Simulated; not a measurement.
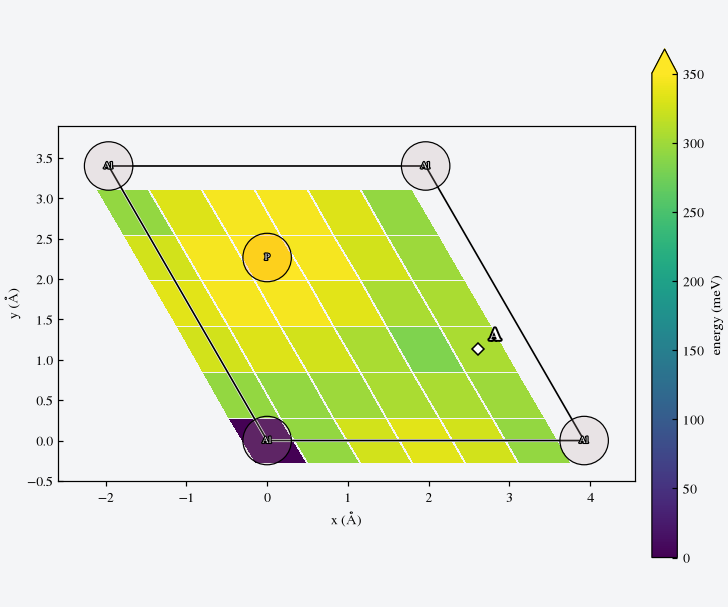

CO on a two-dimensional sheet of AlP of the honeycomb type (2 atoms of substrate and one adsorbate in a 1 × 1 cell). CO is moved over the surface cell; relaxed at each place: the height of the adsorbate's atoms; substrate rigid; the origin of the map has the adsorbate above Al1. Places are given modulo a cell vector. The map is drawn in real space over the plane of the surface. The grid has 6 × 6 points; 10 points were computed and 26 follow by symmetry. Energies: meV, counted from the lowest grid point. The relaxed height changes by up to 1.7 Å between neighbouring points. With one adsorbate in each 1 × 1 cell, its nearest image is 3.9 Å away, so neighbouring adsorbates interact. Method: DFT PBE+D3(BJ), scalar-relativistic, plane waves, PAW. Settings: cutoff 420 eV, k-mesh 9×9×1, gaussian smearing 0.05 eV, no spin polarisation.

The picture shows one coloured cell a grid point, labelled circles for the atoms of the top layer, the outline of one cell of the plane, one colour for all values above the top of the scale, the point A.

Q: Is A at rest? If not, where is it pushed?

A: A, at (5/6, 2/6) of the cell vectors, is not a stationary point. The computed force is 0.062 eV/Å in the plane, pointing down and left in the picture (components −0.051 and −0.035 eV/Å).

PAW datasets: the set soft_1.

Run time: the run behind this (4 atoms in its input) took 16 min of wall time on one thread of Arm Neoverse V2. The command was `dft run input.yaml --threads 1 --pin off --max-ram 3072MiB --backend cpu --events-out ev --progress --plain --runs-dir out`. The host was shared, so the time is rough. The program was a development build.
